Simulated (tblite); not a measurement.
Run report: C4H12Si, frequency calculation

C4H12Si (tetramethylsilane), SMILES C[Si](C)(C)C, computed with GFN2-xTB harmonic vibrations, gas phase (tblite 0.8.0).

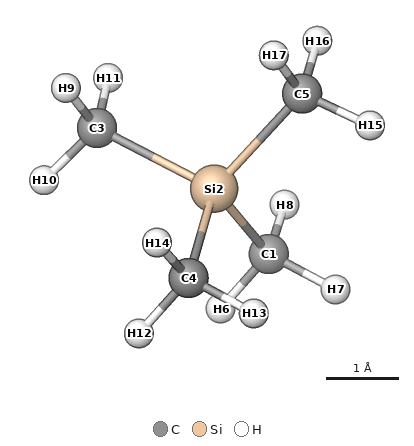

**Figure 1.** The input geometry (ball-and-stick view, seen at a tilt; atoms are numbered from 1 in the order of the input).

**Key numbers**

```tsv
quantity	value
outcome	converged
total energy	−445.9123 eV
zero-point energy	92.4120 kcal/mol
hardware	1 CPU thread, shared host
peak memory	0.19 GiB
```

**Input file**
```
{"job": {"kind": "ir", "xc": "GFN2-xTB", "basis": "xTB"}, "charge": 0, "multiplicity": 1}
C     -0.201944    -1.269819    -1.418754
Si    -0.003580    -0.001821    -0.004717
C     -0.079099     1.771168    -0.708505
C     -1.405650    -0.229238     1.270756
C      1.682294    -0.268581     0.849495
H     -1.148805    -1.145675    -1.935828
H     -0.166777    -2.288500    -1.043844
H      0.588861    -1.165670    -2.155886
H      0.069844     2.511309     0.072350
H     -1.040839     1.974112    -1.170147
H      0.686537     1.933575    -1.461318
H     -2.381782    -0.088406     0.816542
H     -1.389211    -1.223453     1.706998
H     -1.318678     0.486261     2.083066
H      1.764712    -1.271426     1.257352
H      2.504243    -0.129071     0.153722
H      1.825877     0.429294     1.668898
```

The first line tells a small driver script what to run in tblite; the rest is the geometry in Å.

Launched with:
```bash
OMP_NUM_THREADS=1 python <driver script> task.json out
```

**Output**
```
mode    cm-1     km/mol
  1      88.6      0.00
  2     109.6      0.00
  3     112.3      0.00
  4     113.6      0.00
  5     155.7      0.00
  6     157.0      0.00
  7     201.5      7.16
  8     201.9      7.16
  9     202.4      7.18
 10     604.5      0.00
 11     728.5     11.15
 12     729.0     11.27
 13     730.1     11.01
 14     777.6      0.00
 15     777.8      0.01
 16     778.4      0.00
 17     803.5      0.00
 18     804.0      0.01
 19     877.0    278.18
 20     877.3    278.33
 21     877.7    278.08
 22    1374.8     14.97
 23    1375.0     14.81
 24    1375.2     14.84
 25    1379.8      0.03
 26    1486.9      0.00
 27    1487.2      0.00
 28    1487.6      0.00
 29    1490.4      0.00
 30    1490.8      0.00
 31    1495.4      0.22
 32    1495.7      0.22
 33    1496.0      0.24
 34    3037.2      3.81
 35    3038.1      1.59
 36    3038.7     18.88
 37    3039.0      6.46
 38    3039.3     20.57
 39    3040.2     25.10
 40    3040.9      5.76
 41    3041.3     10.06
 42    3042.5      4.59
 43    3047.2     93.60
 44    3048.1     93.07
 45    3048.4     90.19
ZPE 386.654  H(298)-E 414.825  G(298)-E 298.703 kJ/mol  S 389.48 J/(mol K)
```

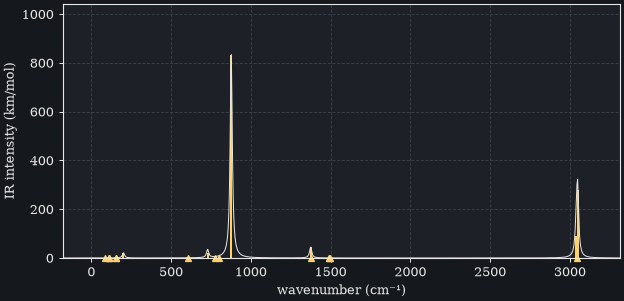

**Figure 2.** Harmonic infrared spectrum, unscaled: sticks (degenerate modes added up, dark ones marked on the axis) with a Lorentzian envelope of 16 cm⁻¹ full width, scaled to the tallest stick. 45 modes from 89 to 3048 cm⁻¹, none imaginary. The strongest line is at 877 cm⁻¹ (835 km/mol).

Timing: the GFN2-xTB harmonic vibrations run behind this (17 atoms in its input) took 0.4 s of wall time on one thread of Arm Neoverse V2. The machine was shared with other jobs.
